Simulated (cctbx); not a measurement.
# Structure factors of Ni₃Pt: free atoms against the crystal

Ni₃Pt (space group Pm3̄m, No. 221), with a = 3.666 Å. Static structure factors of the conventional cell, from a density by PBE in GPAW (a 450 eV cutoff and 6 × 6 × 6 k-points), are set against those of free spherical atoms at the same places. The geometry is the one relaxed with PBE. The run is spin-polarised and started ferromagnetic.

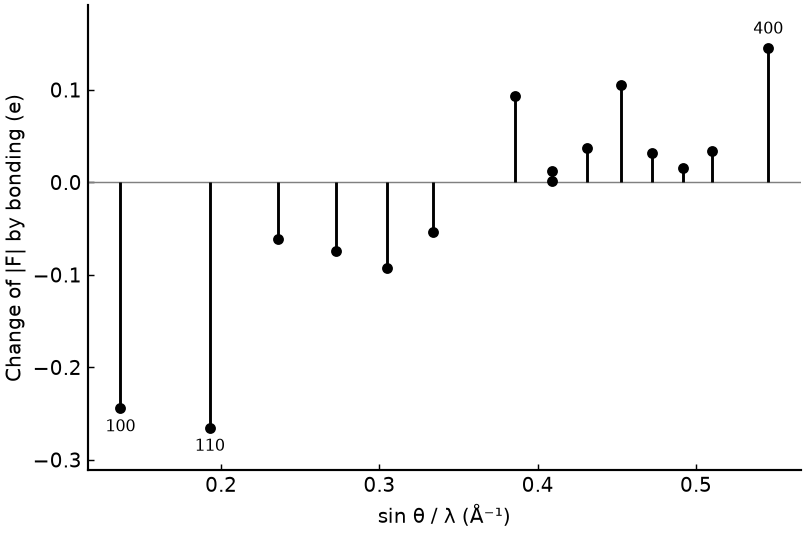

Among the reflections shown the largest change is on 110: |F| goes from 44.48 to 44.22 e, a change of −0.6 %.

| reflection | d (Å) | free atoms (e) | crystal (e) | change (e) |
| --- | --- | --- | --- | --- |
| 100 | 3.666 | 46.88 | 46.64 | −0.244 |
| 110 | 2.592 | 44.48 | 44.22 | −0.265 |
| 111 | 2.116 | 125.63 | 125.57 | −0.061 |
| 200 | 1.833 | 119.02 | 118.94 | −0.074 |
| 210 | 1.639 | 39.75 | 39.66 | −0.093 |
| 211 | 1.497 | 38.65 | 38.59 | −0.054 |
| 220 | 1.296 | 100.55 | 100.64 | 0.093 |
| 221 | 1.222 | 36.06 | 36.07 | 0.012 |

The structure is taken as given: this run doesn't tell whether it is the form that the compound takes at room conditions.

Values given without a source come from calculations.

Wall times in the study that this comes from, which may hold more runs than are used here (Ni3Pt), on shared hosts:

| program | run | level | atoms | k-mesh | cutoff | hardware | wall time |
| --- | --- | --- | --- | --- | --- | --- | --- |
| GPAW | SCF and density | PBE, spin-polarised | 4 | 6×6×6 | 450 eV | 4 MPI ranks of Arm Neoverse N1 | 35 s |
| cctbx | structure factors | – | – | – | – | 1 thread of Arm Neoverse N1 | 0.45 s |

Each time is that of one step. Some steps read the files of earlier runs, which need not all be listed here.
